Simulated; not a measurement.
# B2 (SMILES B#B) at 4 levels

We compute a comparison of 4 runs (UHF/3-21G, UBHLYP/6-31G, UCAM-B3LYP/6-31G, UPBE/3-21G) of B2. 

The results are computed with an electronic-structure code.

45 further runs of the same task are left out: 2 that didn't finish, 43 set aside as unsound or not needed.

**1. The system as given**

B2 has 2 atoms, charge 0, and is taken as a triplet. SMILES: `B#B`. The B2–B1 distance was set to 3.513 Å, away from the relaxed value.

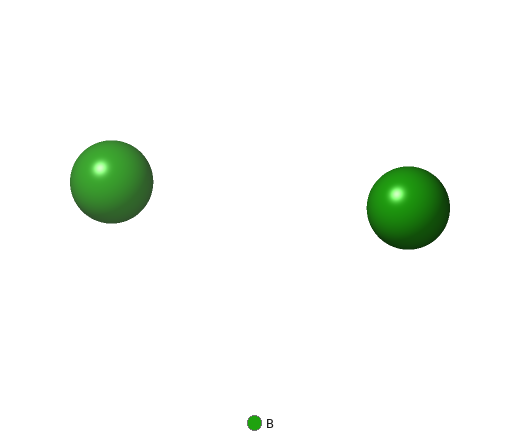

Viewed from a chosen angle; boron green.

**2. The energy at UHF/3-21G (run 1)**

run.yaml

```yaml
crystal:
  periodic: [false, false, false]
  atoms:
    - {symbol: B, position_ang: [0.000000, 0.000000, -2.107680]}
    - {symbol: B, position_ang: [0.000000, 0.000000, 1.405120]}
basis:
  gaussian:
    orbitals: 3-21G.json
magnetization:
  spin_polarized: true
  initial_magnetization: 2
hamiltonian:
  xc: hf
accuracy: high
```

The basis set 3-21G is read from a file made from the Basis Set Exchange's data (not shown).

On the command line:

```console
$ dft run run.yaml --threads 1 --pin off --max-ram 2610MiB --events-out events.jsonl --progress --plain --runs-dir runs
```

What it wrote:

```text
Warning: RAYON_NUM_THREADS=1 ignored (pool sized by the plan → 1); use --threads N
Functional definition: HF
  name "HF"
  exchange = exact_x
  correlation = 0
377 factors; integrals over basis functions are off by at most 2.0e-9 eV
mean field evaluation 1: about -1325.3795 eV, gradient 3.1e0 eV
mean field evaluation 2: about -1325.3804 eV, gradient 3.1e0 eV
mean field evaluation 4: about -1325.5469 eV, gradient 6.3e-1 eV
mean field evaluation 8: about -1325.5743 eV, gradient 5.9e-4 eV
mean field evaluation 16: about -1325.5743 eV, gradient 9.3e-5 eV
mean field evaluation 32: about -1327.4141 eV, gradient 5.5e-9 eV
mean field evaluation 64: about -1327.3712 eV, gradient 2.5e-1 eV
mean field evaluation 96: about -1327.3891 eV, gradient 5.3e-2 eV
mean field evaluation 128: about -1323.3728 eV, gradient 7.6e0 eV
mean field evaluation 160: about -1327.3625 eV, gradient 4.7e-2 eV
mean field evaluation 192: about -1327.2873 eV, gradient 1.8e0 eV
mean field evaluation 224: about -1327.4011 eV, gradient 2.3e-1 eV
mean field evaluation 256: about -1325.2278 eV, gradient 9.5e-2 eV
mean field -1327.41409255 eV, -48.7815681475 hartree, gradient 1.9e-9 eV, S^2 2.002515; 10 other end points of the search recorded, 0 dependent functions left out
reference -1327.41409255 eV, -48.7815681475 hartree; 6, 4 occupied and 12, 14 virtual orbitals, 377 factors
Total energy: -1327.41409255 eV, -48.7815681475 hartree
```

It took 0.48 s on 1 thread of Arm Neoverse N1, shared host.

**3. The energy at UBHLYP/6-31G (run 2)**

in.yaml

```yaml
crystal:
  periodic: [false, false, false]
  atoms:
    - symbol: B
      position_ang: [0.000000, 0.000000, -2.107680]
    - symbol: B
      position_ang: [0.000000, 0.000000, 1.405120]
basis:
  gaussian:
    orbitals: 6-31G
total_charge: 0
magnetization:
  spin_polarized: true
  initial_magnetization: 2
hamiltonian:
  xc: {name: BHLYP}
accuracy: high
```

On the command line:

```console
$ dft run in.yaml --threads 1 --pin off --max-ram 2610MiB --events-out events.jsonl --progress --plain --runs-dir runs
```

What it wrote:

```text
Warning: RAYON_NUM_THREADS=1 ignored (pool sized by the plan → 1); use --threads N
Functional definition: BHLYP
  name "BHLYP"
  parameter a = 0.5
  exchange = (1 - a)*b88_x + a*exact_x
  correlation = lyp_c
407 factors; integrals over basis functions are off by at most 1.7e-9 eV
mean field evaluation 1: about -1340.3104 eV, gradient 1.7e0 eV
mean field evaluation 2: about -1340.3577 eV, gradient 5.6e-1 eV
mean field evaluation 4: about -1340.3671 eV, gradient 2.6e-1 eV
mean field evaluation 8: about -1340.3705 eV, gradient 2.0e-3 eV
mean field evaluation 16: about -1340.3705 eV, gradient 3.8e-7 eV
mean field evaluation 32: about -1341.2502 eV, gradient 1.4e-4 eV
mean field evaluation 64: about -1341.0535 eV, gradient 1.0e0 eV
mean field -1341.25021387 eV, -49.2900362279 hartree, gradient 1.9e-9 eV, S^2 2.001762; 6 other end points of the search recorded, 0 dependent functions left out
reference -1341.25023551 eV, -49.2900370231 hartree; 6, 4 occupied and 12, 14 virtual orbitals, 407 factors
Total energy: -1341.25023551 eV, -49.2900370231 hartree
```

Wall time 3.6 s (1 thread of Arm Neoverse N1, shared host).

**4. A single-point energy at UCAM-B3LYP/6-31G (run 3)**

job.yaml

```yaml
crystal:
  periodic: [false, false, false]
  atoms:
    - {symbol: B, position_ang: [0.000000, 0.000000, -2.107680]}
    - {symbol: B, position_ang: [0.000000, 0.000000, 1.405120]}
basis:
  gaussian: {orbitals: 6-31G}
magnetization: {spin_polarized: true, initial_magnetization: 2}
hamiltonian: {xc: {name: CAM-B3LYP}}
accuracy: high
```

On the command line:

```console
$ dft run job.yaml --threads 1 --pin off --max-ram 2610MiB --events-out events.jsonl --progress --plain --runs-dir runs
```

What it wrote (excerpt; [...] marks lines left out):

```text
Warning: RAYON_NUM_THREADS=1 ignored (pool sized by the plan → 1); use --threads N
Functional definition: CAM-B3LYP
  name "CAM-B3LYP"
[...]
407 factors; integrals over basis functions are off by at most 1.7e-9 eV
180 factors; integrals over basis functions are off by at most 1.2e-9 eV
[...]
mean field -1340.53536397 eV, -49.2637659785 hartree, gradient 8.8e-9 eV, S^2 2.001674; 6 other end points of the search recorded, 0 dependent functions left out
reference -1340.53537930 eV, -49.2637665416 hartree; 6, 4 occupied and 12, 14 virtual orbitals, 407 factors
Total energy: -1340.53537930 eV, -49.2637665416 hartree
```

It took 4.8 s on 1 thread of Arm Neoverse N1, shared host; peak memory 0.091 GiB.

**5. The energy at UPBE/3-21G (run 4)**

in.yaml

```yaml
crystal:
  periodic: [false, false, false]
  atoms:
    - {symbol: B, position_ang: [0.000000, 0.000000, -2.107680]}
    - {symbol: B, position_ang: [0.000000, 0.000000, 1.405120]}
basis:
  gaussian:
    orbitals: 3-21G.json
total_charge: 0
magnetization:
  spin_polarized: true
  initial_magnetization: 2
hamiltonian:
  xc: pbe
accuracy: high
```

The basis set 3-21G is read from a file made from the Basis Set Exchange's data (not shown).

On the command line:

```console
$ dft run in.yaml --threads 1 --pin off --max-ram 2610MiB --events-out events.jsonl --progress --plain --runs-dir runs
```

What it wrote (excerpt; [...] marks lines left out):

```text
Warning: RAYON_NUM_THREADS=1 ignored (pool sized by the plan → 1); use --threads N
Functional definition: PBE
  name "PBE"
[...]
377 factors; integrals over basis functions are off by at most 2.0e-9 eV
[...]
mean field -1332.00308784 eV, -48.9502106139 hartree, gradient 5.5e-10 eV, S^2 2.000693; 17 other end points of the search recorded, 0 dependent functions left out
reference -1332.00309046 eV, -48.9502107102 hartree; 6, 4 occupied and 12, 14 virtual orbitals, 377 factors
Total energy: -1332.00309046 eV, -48.9502107102 hartree
```

It took 7.2 s on 1 thread of Arm Neoverse N1, shared host.

**6. The series**

```tsv
run	level	energy (Eh)	⟨S²⟩	wall time
1	UHF/3-21G	-48.781568	2.003	0.48 s
2	UBHLYP/6-31G	-49.290037	2.002	3.6 s
3	UCAM-B3LYP/6-31G	-49.263767	2.002	4.8 s
4	UPBE/3-21G	-48.950211	2.001	7.2 s
```

**7. Summary of results**

```
           quantity         value
run 4: total energy  -48.95021 Eh
        run 4: ⟨S²⟩         2.001
```

In words: Totals of different functionals can't be ranked against each other. All runs together took 16 s, the longest 7.2 s.
